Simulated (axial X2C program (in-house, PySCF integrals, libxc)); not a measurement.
# RfS⁻: relativistic diatomic calculation

System: RfS⁻, single determinant with Ω = 3/2 (not the lowest found).
Method: PBE0, two-component X2C with atomic mean-field Coulomb and Gaunt terms, Rf dyall-acv3z, S dyall-av3z (cores contracted) (axial X2C program (in-house, PySCF integrals, libxc)).

## Outcome

```
   quantity                                                                 value
    outcome                           not converged in a step after the SCF shown
   hardware  1 thread of Arm Neoverse V1, 24 GiB of memory available, shared host
  wall time                                                                 8.8 s
peak memory                                                              0.78 GiB
```

## Diagnosis

The SCF whose log is shown converged, but a later step did not. The run therefore gave no full result.

## Input
```
{"zs": [104, 16], "q": -1, "bas": ["dyall-acv3z", "dyall-av3z"], "levels": ["PBE0", "HF", "PBE50"], "cc": true, "r0": 2.34, "thr": -1.0, "nmax": 90, "npts": 10, "nst": 2, "ntry": 6}
```

The line is the task of a batch: nuclear charges, charge, bases, the levels to run, a first guess of the distance and further settings. This report covers PBE0 with spin-orbit coupling. The log is that of the reference distance 2.289 Å.

The run was one of a batch that the task file lists, launched with:
```bash
python <driver script> task.json out
```

## Log
```
two-component X2C + atomic mean field  PBE0
basis functions 293  fitting functions 1332  grid points 5081
iter        total energy     max residual
   1     -39028.312769529     8.81e+01
   2     -39031.150705133     8.21e+01
   3     -39033.489476758     7.14e+01
   4     -39035.053816571     5.95e+01
   5     -39037.101555573     3.98e+01
   6     -39037.734103178     6.44e+00
   7     -39038.483844053     7.75e+00
   8     -39038.616675263     7.92e+00
   9     -39038.741536957     6.76e+00
  10     -39038.798064957     3.14e+00
  11     -39038.834429459     1.78e+00
  12     -39038.865404791     1.94e+00
  13     -39038.875178424     9.34e-01
  14     -39038.880381999     6.79e-01
  15     -39038.884297268     6.55e-01
  16     -39038.886048736     2.45e-01
  17     -39038.886968172     2.44e-01
  18     -39038.887507472     1.27e-01
  19     -39038.887885225     1.12e-01
  20     -39038.888148297     7.11e-02
  21     -39038.888339708     5.65e-02
  22     -39038.888441500     6.69e-02
  23     -39038.888524731     5.36e-02
  24     -39038.888592157     6.57e-02
  25     -39038.888638174     4.11e-02
  26     -39038.888673409     3.77e-02
  27     -39038.888691941     2.95e-02
  28     -39038.888702767     2.81e-02
  29     -39038.888711254     1.68e-02
  30     -39038.888717275     1.45e-02
  31     -39038.888720476     7.70e-03
  32     -39038.888721620     7.63e-03
  33     -39038.888722230     5.02e-03
  34     -39038.888722705     2.36e-03
  35     -39038.888722970     2.82e-03
  36     -39038.888723058     2.93e-03
  37     -39038.888723165     2.20e-03
  38     -39038.888723201     7.09e-04
  39     -39038.888723222     5.06e-04
  40     -39038.888723233     7.06e-04
  41     -39038.888723238     4.34e-04
  42     -39038.888723242     2.52e-04
  43     -39038.888723244     2.34e-04
  44     -39038.888723245     2.32e-04
  45     -39038.888723246     1.28e-04
  46     -39038.888723246     9.01e-05
  47     -39038.888723246     4.83e-05
  48     -39038.888723246     3.10e-05
  49     -39038.888723246     3.31e-05
  50     -39038.888723246     1.81e-05
converged
one-electron -53486.71412843  Coulomb 14755.25607314  exact exchange -158.02220681  xc functional -486.48708661  nuclear repulsion 384.68802052  atomic mean-field constant -47.60939505
```

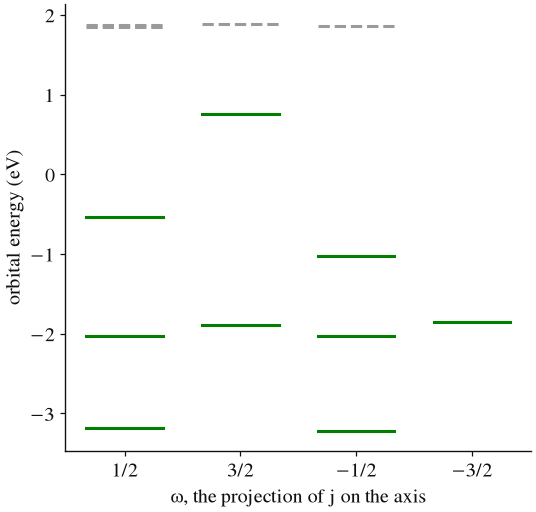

Fig. 1: Orbital energies near the frontier at 2.29 Å, filled (solid) and empty (dashed). The highest filled spinor (3/2; 92 % Rf d, 3 % Rf p) lies at 0.75 eV, the lowest empty one (1/2; 90 % Rf p, 6 % Rf d) at 1.84 eV. A filled level above zero is held only by the finite basis .
